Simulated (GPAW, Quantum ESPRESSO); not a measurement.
# Core-hole calculation of the O K edge in PbO2 (Fm-3m), part 2 of 4

Aim: the O K edge of PbO2 (Fm-3m) by two routes, a Lanczos recursion (XSpectra) and a sum over empty bands (GPAW), to see which features are robust.

Quantum ESPRESSO 7.5 and GPAW 26.7.0; core-hole supercells, plane-wave PAW LDA.

So far. Step 2 (Ground state of the crystal (Quantum ESPRESSO)): The mesh shows no gap, so the system is treated as a metal and the core electron is put at the Fermi level (neutral cell). Step 3 (Spectrum without a core hole, O atom 2 (Quantum …): Main maxima below 24 eV (height): 2.1 eV (3.19), 7.2 eV (1.29), 9.1 eV (2.57), 15.2 eV (0.88), 18.8 eV (1.44) and 21.6 eV (1.39). A K edge sees empty p states on the absorber.

## (6) The atom with a core hole (Quantum ESPRESSO)

Level of this step: all-electron atom with a core hole and its PAW potential, LDA, scalar-relativistic (Quantum ESPRESSO).

The final state has one core electron fewer, so a PAW data set is made for an atom with that hole.

File O.lda-n-kjpaw-1sch.ld1.in:

```
&input
   title='O', zed=8., rel=1, iswitch=3, dft='PZ',
   config='1s1 2s2 2p5'
/
&inputp
   file_pseudopw='O.lda-n-kjpaw-1sch.UPF', author='',
   lpaw=.true.,
   pseudotype=3,
   lloc=-1,
   rcloc=1.1,
   which_augfun='PSQ',
   rmatch_augfun_nc=.true.,
   nlcc=.true.,
   new_core_ps=.true.,
   rcore=0.7,
   tm=.true.,
   zval=7,
   lgipaw_reconstruction=.true., use_paw_as_gipaw=.true.
/
4
2S  1  0  2.00  0.00  1.00  1.30  0.0
2S  1  0  0.00  1.00  1.00  1.30  0.0
2P  2  1  5.00  0.00  0.90  1.35  0.0
2P  2  1  0.00  0.05  0.90  1.35  0.0
```

Run with:

```bash
ld1.x < O.lda-n-kjpaw-1sch.ld1.in > O.lda-n-kjpaw-1sch.ld1.out
```

The program printed:

```text
     [... banner and references ...]
PAW data will be used for GIPAW calculation
     --------------------------- All-electron run ----------------------------

     O
     scalar relativistic calculation

     atomic number is  8.00
     dft =PZ   lsd =0 sic =0 latt =0  beta=0.20 tr2=1.0E-14
     Exchange-correlation= PZ
                           (   1   1   0   0   0   0   0)
     mesh =1095 r(mesh) =  99.04343 a.u. xmin = -7.00 dx = 0.01250
     1 Ry =  13.60569312 eV, c = 137.03599908

     n l     nl                  e(Ry)          e(Ha)          e(eV)
     1 0     1S 1( 1.00)       -41.9355       -20.9678      -570.5619
     2 0     2S 1( 2.00)        -1.9275        -0.9637       -26.2246
     2 1     2P 1( 5.00)        -0.8665        -0.4332       -11.7888

     final scf error:  4.0E-15 reached in  24 iterations

     Etot =    -110.050736 Ry,     -55.025368 Ha,   -1497.316544 eV

     Ekin =     109.503055 Ry,      54.751527 Ha,    1489.864957 eV
     Encl =    -270.735536 Ry,    -135.367768 Ha,   -3683.544616 eV
     Eh   =      63.959833 Ry,      31.979916 Ha,     870.217855 eV
     Exc  =     -12.778088 Ry,      -6.389044 Ha,    -173.854739 eV

     normalization and overlap integrals

     s(1S/1S) =  1.000000  <r> =   0.1934  <r2> =    0.0503  r(max) =   0.1266
     s(1S/2S) = -0.000240
     s(2S/2S) =  1.000000  <r> =   1.0741  <r2> =    1.4086  r(max) =   0.8151
     s(2P/2P) =  1.000000  <r> =   1.0981  <r2> =    1.6070  r(max) =   0.7104

     ------------------------ End of All-electron run ------------------------

     --------------------- Generating PAW atomic setup --------------------

      Generating local potential from pseudized AE potential:
      Matching radius rcloc =   1.1000

[...]
(   1   1   0   0   0   0   0)
     mesh =1095 r(mesh) =  99.04343 a.u. xmin = -7.00 dx = 0.01250
     1 Ry =  13.60569312 eV, c = 137.03599908

     n l     nl                  e(Ry)          e(Ha)          e(eV)
[...]
final scf error:  4.0E-15 reached in  24 iterations

     Etot =    -110.050736 Ry,     -55.025368 Ha,   -1497.316544 eV

     Ekin =     109.503055 Ry,      54.751527 Ha,    1489.864957 eV
     Encl =    -270.735536 Ry,    -135.367768 Ha,   -3683.544616 eV
     Eh   =      63.959833 Ry,      31.979916 Ha,     870.217855 eV
     Exc  =     -12.778088 Ry,      -6.389044 Ha,    -173.854739 eV

     normalization and overlap integrals

     s(1S/1S) =  1.000000  <r> =   0.1934  <r2> =    0.0503  r(max) =   0.1266
     s(1S/2S) = -0.000240
     s(2S/2S) =  1.000000  <r> =   1.0741  <r2> =    1.4086  r(max) =   0.8151
     s(2P/2P) =  1.000000  <r> =   1.0981  <r2> =    1.6070  r(max) =   0.7104

     ------------------------ End of All-electron run ------------------------

     ---------------------- Testing the pseudopotential ----------------------

     O
     scalar relativistic calculation

     atomic number is  8.00   valence charge is  7.00
     dft = SLA  PZ   NOGX NOGC   lsd =0 sic =0 latt =0  beta=0.20 tr2=1.0E-14
     mesh =1095 r(mesh) =  99.04343 xmin = -7.00 dx = 0.01250

     n l     nl             e AE (Ry)        e PS (Ry)    De AE-PS (Ry)
     1 0     2S   1( 2.00)       -1.92747       -1.92748        0.00000
     2 1     2P   1( 5.00)       -0.86646       -0.86647        0.00001

     eps = 5.7E-18  iter =  4

     Etot =    -110.050736 Ry,     -55.025368 Ha,   -1497.316544 eV
     Etotps =   -50.907907 Ry,     -25.453954 Ha,    -692.637362 eV

     Ekin =      48.297585 Ry,      24.148792 Ha,     657.122117 eV
     Encl =    -128.150435 Ry,     -64.075217 Ha,   -1743.575486 eV
     Ehrt =      41.723026 Ry,      20.861513 Ha,     567.670689 eV
     Ecxc =     -12.778083 Ry,      -6.389042 Ha,    -173.854681 eV
     (Ecc =      -0.066544 Ry,      -0.033272 Ha,      -0.905381 eV)

     ---------------------- End of pseudopotential test ----------------------
```

The job ended after 0.61 s (1 MPI rank of Arm Neoverse V2, shared host; peak memory 0.12 GiB).

Removing the core electron and adding it to the valence shell costs the free atom 530.6 eV.

## (7) Supercell with XCH, O atom 2 (Quantum ESPRESSO)

The holes are 5.4 Å apart. The excited electron is kept in the cell, where it fills the lowest empty states and screens the hole.

File scf.in:

```
&control
   calculation='scf', prefix='x', pseudo_dir='../pp', outdir='tmp', tprnfor=.true.
/
&system
   ibrav=0, nat=12, ntyp=3, nbnd=65
   ecutwfc=50, ecutrho=360
   occupations='smearing', smearing='mv', degauss=0.015
/
&electrons
   conv_thr=1.2e-07, electron_maxstep=120
   mixing_beta=0.5
/
ATOMIC_SPECIES
Pb 1.0 Pb.lda-dn-kjpaw.UPF
O0 1.0 O.lda-n-kjpaw-1sch.UPF
O 1.0 O.lda-n-kjpaw.UPF
CELL_PARAMETERS angstrom
  0.00000000 0.00000000 5.40398400
  5.40398400 0.00000000 0.00000000
  0.00000000 5.40398400 0.00000000
ATOMIC_POSITIONS crystal
Pb   0.00000000 0.00000000 0.00000000
Pb   0.00000000 0.50000000 0.50000000
Pb   0.50000000 0.50000000 0.00000000
Pb   0.50000000 0.00000000 0.50000000
O0   0.75000000 0.75000000 0.75000000
O    0.75000000 0.25000000 0.25000000
O    0.25000000 0.25000000 0.75000000
O    0.25000000 0.75000000 0.25000000
O    0.25000000 0.25000000 0.25000000
O    0.25000000 0.75000000 0.75000000
O    0.75000000 0.75000000 0.25000000
O    0.75000000 0.25000000 0.75000000
K_POINTS automatic
5 5 5 0 0 0
```

Run with:

```bash
OMP_NUM_THREADS=1 mpirun --oversubscribe --bind-to none -np 4 pw.x -nk 4 -in scf.in > scf.out
```

The program printed:

```text
     [... banner and references ...]
[banner, memory and clock lines left out]
using ibrav=0 with symmetry is DISCOURAGED, use correct ibrav instead

     G-vector sticks info

     bravais-lattice index     =            0
     lattice parameter (alat)  =      10.2120  a.u.
     unit-cell volume          =    1064.9734 (a.u.)^3
     number of atoms/cell      =           12
     number of atomic types    =            3
     number of electrons       =       105.00
     number of Kohn-Sham states=           65
     kinetic-energy cutoff     =      50.0000  Ry
     charge density cutoff     =     360.0000  Ry
     scf convergence threshold =      1.2E-07
     mixing beta               =       0.5000
     number of iterations used =            8  plain     mixing
     Exchange-correlation= SLA  PZ   NOGX NOGC
                           (   1   1   0   0   0   0   0)

     celldm(1)=  10.212050  celldm(2)=   0.000000  celldm(3)=   0.000000
     celldm(4)=   0.000000  celldm(5)=   0.000000  celldm(6)=   0.000000

     crystal axes: (cart. coord. in units of alat)
               a(1) = (   0.000000   0.000000   1.000000 )
               a(2) = (   1.000000   0.000000   0.000000 )
               a(3) = (   0.000000   1.000000   0.000000 )

     reciprocal axes: (cart. coord. in units 2 pi/alat)
               b(1) = (  0.000000  0.000000  1.000000 )
               b(2) = (  1.000000  0.000000  0.000000 )
               b(3) = (  0.000000  1.000000  0.000000 )

     PseudoPot. #1 for Pb:     Pseudo is Projector augmented-wave + core cor, Zval = 14.0

     ../pp/O.lda-n-kjpaw-1sch.UPF
     Pseudo is Projector augmented-wave + core cor, Zval =  7.0
[...]
iteration # 14     ecut=    50.00 Ry     beta= 0.50
     Davidson diagonalization with overlap
     ethr =  1.49E-10,  avg # of iterations =  1.0

     End of self-consistent calculation

          k = 0.0000 0.0000 0.0000 (  6403 PWs)   bands (ev):

   -10.8617  -8.5348  -7.9892  -7.9892  -7.4093  -7.2672  -7.2672  -6.0577
    -6.0577  -6.0577  -6.0186  -5.9189  -5.9189  -5.9189  -5.7968  -5.7968
    -5.7968  -5.7869  -5.7869  -5.7698  -5.7698  -5.7698  -5.7102  -5.7102
[...]
9.4050   9.4050   9.5843   9.5843   9.5843  10.9246  10.9246  10.9246
    15.1177  15.5488  15.5488  16.2394  16.2394  16.2394  18.2979  18.2979
    18.2979

     [... bands of 9 further k-points ...]

     the Fermi energy is    10.5650 ev

!    total energy              =   -3728.97066564 Ry
     total all-electron energy =   -168124.129889 Ry
     estimated scf accuracy    <       0.00000004 Ry
     smearing contrib. (-TS)   =      -0.00003469 Ry
     internal energy E=F+TS    =   -3728.97063095 Ry

     The total energy is F=E-TS. E is the sum of the following terms:
     one-electron contribution =    -134.42538433 Ry
     hartree contribution      =     162.18001769 Ry
     xc contribution           =    -189.35468292 Ry
     ewald contribution        =    -626.71098985 Ry
     one-center paw contrib.   =   -2940.65959154 Ry

     convergence has been achieved in  14 iterations

     Forces acting on atoms (cartesian axes, Ry/au):

     atom    1 type  1   force =     0.04795344    0.04795344    0.04795344
     atom    2 type  1   force =    -0.04795344   -0.04795344    0.04795344
     atom    3 type  1   force =    -0.04795344    0.04795344   -0.04795344
[...]
atom   11 type  3   force =     0.00000000    0.00000000    0.00000000
     atom   12 type  3   force =     0.00000000    0.00000000    0.00000000

     Total force =     0.166116     Total SCF correction =     0.000136

     XML data file, charge density, pseudopotentials, collected wavefunctions
```

The job ended after 36 s (4 MPI ranks; peak memory 0.26 GiB; 2.4 min of CPU time).

Energy with the hole: -2287445.318 eV, cores included.

## (8) Spectrum with XCH, O atom 2 (Quantum ESPRESSO)

The Lanczos recursion gives the spectrum without computing empty bands; each polarisation needs a run of its own on the full k mesh. xe0 is set between filled and empty states, and states below it are cut, here at the Fermi level, which holds the excited electron. The file of filecore holds the core orbital, taken from the hole-free data set.

File xspectra.in:

```
&input_xspectra
   calculation='xanes_dipole', edge='K'
   prefix='x', outdir='tmp', xiabs=2, xe0=10.565
   xonly_plot=.false., x_save_file='xanes.sav'
   xniter=3000, xcheck_conv=20, xerror=0.005
   xcoordcrys=.false., xepsilon(1)=1, xepsilon(2)=0, xepsilon(3)=0
/
&plot
   xnepoint=413, xemin=-10, xemax=45, terminator=.true., cut_occ_states=.true.
   xgamma=0.4
/
&pseudos
   filecore='../O.wfc'
/
&cut_occ
   cut_desmooth=0.1, cut_stepl=0.05, cut_stepu=0.05, cut_ierror=1e-5
/
6 6 6 0 0 0
```

Run with:

```bash
OMP_NUM_THREADS=1 mpirun --oversubscribe --bind-to none -np 4 xspectra.x -nk 4 -in xspectra.in > xspectra.out
```

The program printed:

```text
     [... banner and references ...]
Reading input_file

     calculation: xanes_dipole

     xepsilon  [cartesian coordinates]:   1.000000   0.000000   0.000000

     xonly_plot: FALSE
        => complete calculation: Lanczos + spectrum plot

     filecore (core-wavefunction file): ../O.wfc

     main plot parameters:
        cut_occ_states: TRUE
        gamma_mode:  constant
        -> using xgamma [eV]:  0.40
        xemin [eV]: -10.00
        xemax [eV]:  45.00
        xnepoint:  413
        xe0 [eV]:  10.565000 (energy zero read in input file)

     WARNING: variable ef_r is obsolete

                      Reading SCF save directory: x.save

     tmp/x.save/

     Exchange-correlation= PZ
                           (   1   1   0   0   0   0   0)

     G-vector sticks info

                           Getting the Fermi energy

     From SCF save directory:
        ehomo [eV]:   10.9246 (highest occupied level)
        elumo [eV]:   11.0319 (lowest occupied level)
        ef    [eV]:   10.9246

     -> ef (in eV) will be written in x_save_file

                           Energy zero of the spectrum

     -> ef will NOT be used as energy zero of the spectrum
       (because xe0 read in input file)

     G-vector sticks info

     bravais-lattice index     =            0
     lattice parameter (alat)  =      10.2120  a.u.
     unit-cell volume          =    1064.9734 (a.u.)^3
     number of atoms/cell      =           12
     number of atomic types    =            3
     number of electrons       =       105.00
     number of Kohn-Sham states=           65
     kinetic-energy cutoff     =      50.0000  Ry
     charge density cutoff     =     360.0000  Ry
     Exchange-correlation= PZ
                           (   1   1   0   0   0   0   0)

     celldm(1)=  10.212050  celldm(2)=   0.000000  celldm(3)=   0.000000
     celldm(4)=   0.000000  celldm(5)=   0.000000  celldm(6)=   0.000000

     crystal axes: (cart. coord. in units of alat)
               a(1) = (   0.000000   0.000000   1.000000 )
               a(2) = (   1.000000   0.000000   0.000000 )
               a(3) = (   0.000000   1.000000   0.000000 )

     reciprocal axes: (cart. coord. in units 2 pi/alat)
               b(1) = (  0.000000  0.000000  1.000000 )
               b(2) = (  1.000000  0.000000  0.000000 )
               b(3) = (  0.000000  1.000000  0.000000 )

     PseudoPot. #1 for Pb:     Pseudo is Projector augmented-wave + core cor, Zval = 14.0

     ../pp/O.lda-n-kjpaw-1sch.UPF
     Pseudo is Projector augmented-wave + core cor, Zval =  7.0
     Shape of augmentation charge: PSQ
     Using radial grid of 1095 points,  4 beta functions with:
                l(1) =   0
                l(2) =   0
                l(3) =   1
                l(4) =   1
     Q(r) pseudized with 0 coefficients

     ../pp/O.lda-n-kjpaw.UPF
     Pseudo is Projector augmented-wave + core cor, Zval =  6.0
     Shape of augmentation charge: PSQ
     Using radial grid of 1095 points,  4 beta functions with:
                l(1) =   0
                l(2) =   0
                l(3) =   1
                l(4) =   1
     Q(r) pseudized with 0 coefficients

     atomic species   valence    mass     pseudopotential
     Pb               14.00     1.00000     Pb( 1.00)
     O0                7.00     1.00000     O ( 1.00)
     O                 6.00     1.00000     O ( 1.00)

     24 Sym. Ops. (no inversion) found

   Cartesian axes

     site n.     atom                  positions (alat units)
         1        Pb     tau(   1) = (   0.0000000   0.0000000   0.0000000  )
         2        Pb     tau(   2) = (   0.5000000   0.5000000   0.0000000  )
         3        Pb     tau(   3) = (   0.5000000   0.0000000   0.5000000  )
         4        Pb     tau(   4) = (   0.0000000   0.5000000   0.5000000  )
         5        O0     tau(   5) = (   0.7500000   0.7500000   0.7500000  )
         6        O      tau(   6) = (   0.2500000   0.2500000   0.7500000  )
         7        O      tau(   7) = (   0.2500000   0.7500000   0.2500000  )
         8        O      tau(   8) = (   0.7500000   0.2500000   0.2500000  )
         9        O      tau(   9) = (   0.2500000   0.2500000   0.2500000  )
        10        O      tau(  10) = (   0.7500000   0.7500000   0.2500000  )
        11        O      tau(  11) = (   0.7500000   0.2500000   0.7500000  )
        12        O      tau(  12) = (   0.2500000   0.7500000   0.7500000  )

     number of k points=   216  Marzari-Vanderbilt smearing, width (Ry)=  0.0150

     Number of k-points >= 100: set verbosity='high' to print them.

     Dense  grid:   122969 G-vectors     FFT dimensions: (  64,  64,  64)

     Smooth grid:    50733 G-vectors     FFT dimensions: (  48,  48,  48)

     The potential is recalculated from file :
     tmp/x.save/charge-density

     Starting wfcs are   68 atomic wfcs
     Checking if some PAW data can be deallocated...

               Reading core wavefunction file for the absorbing atom

     ../O.wfc successfully read

                              Attributing the PAW radii
                     for the absorbing atom [units: Bohr radius]

        PAW proj 1: r_paw(l= 0)= 1.95  (1.5*r_cut)
        PAW proj 2: r_paw(l= 0)= 1.95  (1.5*r_cut)
        PAW proj 3: r_paw(l= 1)= 2.03  (1.5*r_cut)
        PAW proj 4: r_paw(l= 1)= 2.03  (1.5*r_cut)

        NB: The calculation will not necessary use all these r_paw values.
            - For a edge in the electric-dipole approximation,
              only the r_paw(l=1) values are used.
            - For a K edge in the electric-quadrupole approximation,
              only the r_paw(l=2) values are used.

            - For a L2 or L3 edge in the electric-quadrupole approximation,

              all projectors (s, p and d) are used.

                          Starting XANES calculation
                     in the electric dipole approximation

     Method of calculation based on the Lanczos recursion algorithm
        - STEP 1: Construction of a kpoint-dependent Lanczos basis,
          in which the Hamiltonian is tridiagonal (each 'iter'
          corresponds to the calculation of one more Lanczos vector)
        - STEP 2: Calculation of the cross-section as a continued fraction
          averaged over the k-points.

     ... Begin STEP 1 ...

        Radial transition matrix element(s) used in the calculation of the
        initial vector of the Lanczos basis (|tilde{phi}_abs> normalized)
        | For PAW proj. (l=1) #1: radial matrix element =   0.161351071
        | For PAW proj. (l=1) #2: radial matrix element =   0.207521030

NB: the    54 k-point are not all listed below because npool=  4
        |-------------------------------------------------------------
        ! k-point #     1:  ( 0.0000,  0.0000,  0.0000),  0.0093,   1
        |-------------------------------------------------------------
 okvan= T
        |   Norm of the initial Lanczos vector: 0.11108428E+00
        |   Estimated error at iter     20:   1.00549941
        |   Estimated error at iter     40:   0.36974169
        |   Estimated error at iter     60:   0.46093277
        |   Estimated error at iter     80:   0.16188299
        |   Estimated error at iter    100:   0.11740704
[...]
!   => CONVERGED at iter    180 with error=  0.00166259
        |-------------------------------------------------------------
        ! k-point #     2:  ( 0.0000,  0.1667,  0.0000),  0.0093,   1
        |-------------------------------------------------------------
 okvan= T
        |   Norm of the initial Lanczos vector: 0.11108269E+00
[...]
!   => CONVERGED at iter    220 with error=  0.00344473
        |-------------------------------------------------------------
     [... 51 further k-points ...]
        ! k-point #    54:  ( 0.3333,  0.8333,  0.1667),  0.0093,   1
        |-------------------------------------------------------------
 okvan= T
        |   Norm of the initial Lanczos vector: 0.11106549E+00
[...]
|   Estimated error at iter    320:   0.01005665
        |   Estimated error at iter    340:   0.00888984
        |   Estimated error at iter    360:   0.00542693
        !   => CONVERGED at iter    380 with error=  0.00343521

     Results of STEP 1 successfully written in x_save_file
     x_save_file name:
     ->  xanes.sav
     x_save_file version:  2

     ... End STEP 1 ...

     ... Begin STEP 2 ...

     The spectrum is calculated using the following parameters:
        xe0 [eV]:   10.5650
        the occupied states are elimintate from the spectrum
        xemin [eV]: -10.00
        xemax [eV]:  45.00
        xnepoint:  413
        constant broadening parameter [eV]:    0.400
        Core level energy [eV]:  -543.1
         (from electron binding energy of neutral atoms in X-ray data booklet)

     Cross-section successfully written in xanes.dat

     ... End STEP 2 ...

                                END JOB XSpectra
```

Elapsed: 1.7 min, on 4 MPI ranks; peak memory 0.17 GiB.

The O K spectrum, O atom 2, excited-electron core hole (neutral cell) (energy from the energy zero of the input (xe0, at the border of filled and empty states); intensity scaled to a mean of 1 over the first 20 eV; the points at xe0, where the cut of filled states can leave a spike, are interpolated):

```csv
E (eV),intensity
-2.0,0.08
-0.5,0.32
1.0,1.72
2.5,0.20
4.0,0.26
5.5,1.41
7.0,1.82
8.5,1.66
10.0,0.49
11.5,0.37
13.0,0.45
14.5,0.90
16.0,1.19
17.5,1.38
19.0,1.11
20.5,1.18
22.0,0.45
23.5,0.41
25.0,0.59
26.5,0.55
28.0,0.50
29.5,1.11
31.0,1.17
```

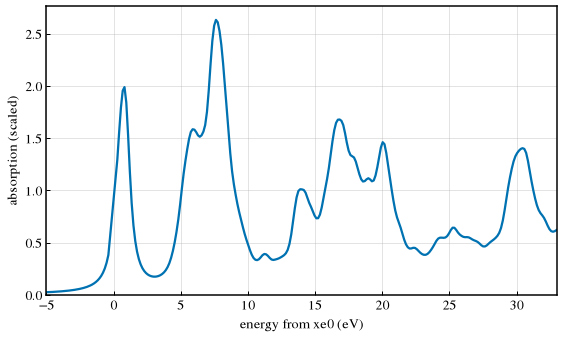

The O K edge, O atom 2, excited-electron core hole (neutral cell): main maxima at 0.8, 7.6 and 16.8 eV.

Main maxima below 24 eV (height): 0.8 eV (1.99), 5.9 eV (1.58), 7.6 eV (2.63), 13.9 eV (1.01), 16.8 eV (1.68) and 20.0 eV (1.46). 

The total-energy difference is 531.86 eV. One term is added: -8.83 eV, since the hole is spin-paired here and a spin-polarised one costs that much less in the free atom (computed apart). The photon energy is then 523.03 eV. The functional leaves an error in such absolute values: in the free atom LDA prices this hole 4.1 eV below PBE (computed apart), and PBE is itself good to a few eV.

(Continued in part 3 of 4.)

[Banner, clock and machine lines of the logs are left out without a mark of their own.]

[Logs are printed without paths, hosts, clocks, repeated set-up lines and the standing remarks that a program may print on its own settings, such as how far it seeks lower states.]

[Hosts, paths, dates, database ids (printed as entryN), source tags and the programs' standing remarks are cut or masked in the printed files.]

[Lists of maxima count a maximum above −3 eV only where it reaches 4 % of the highest in the window and stands out from its surroundings by 2 % of it (1.5 % where it reaches 55 %); shoulders and weaker maxima are passed over, and of the rest the first, up to two pre-edge ones and the few strongest are named.]
